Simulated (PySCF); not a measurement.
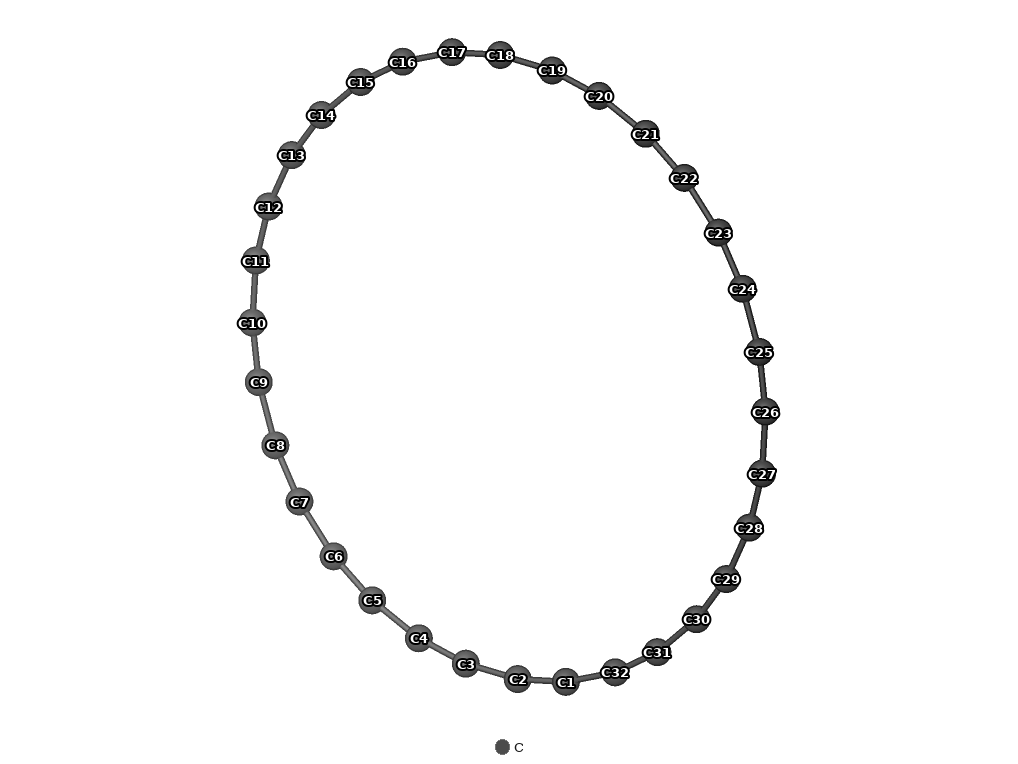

Numbered structure. The computed structure is the end point of a GFN2-xTB optimisation. No frequency run is at hand to confirm it as a minimum.

List the bonds and their lengths. The first entries will do.

```
   bond  length (Å)   order
  C1–C2       1.235  triple
 C1–C32       1.322  single
  C2–C3       1.323  single
  C3–C4       1.234  triple
  C4–C5       1.323  single
  C5–C6       1.235  triple
  C6–C7       1.323  single
  C7–C8       1.235  triple
  C8–C9       1.323  single
 C9–C10       1.235  triple
C10–C11       1.323  single
C11–C12       1.234  triple
C12–C13       1.323  single
C13–C14       1.234  triple
C14–C15       1.323  single
C15–C16       1.234  triple
C16–C17       1.323  single
C17–C18       1.234  triple
C18–C19       1.323  single
C19–C20       1.235  triple
C20–C21       1.323  single
C21–C22       1.235  triple
C22–C23       1.323  single
C23–C24       1.235  triple
```

The calculation behind this (32 atoms in its input) took 3.8 min of wall time on 2 threads of Arm Neoverse N1, with a peak memory of 1.6 GiB. The host was shared with other jobs, which can slow a run.
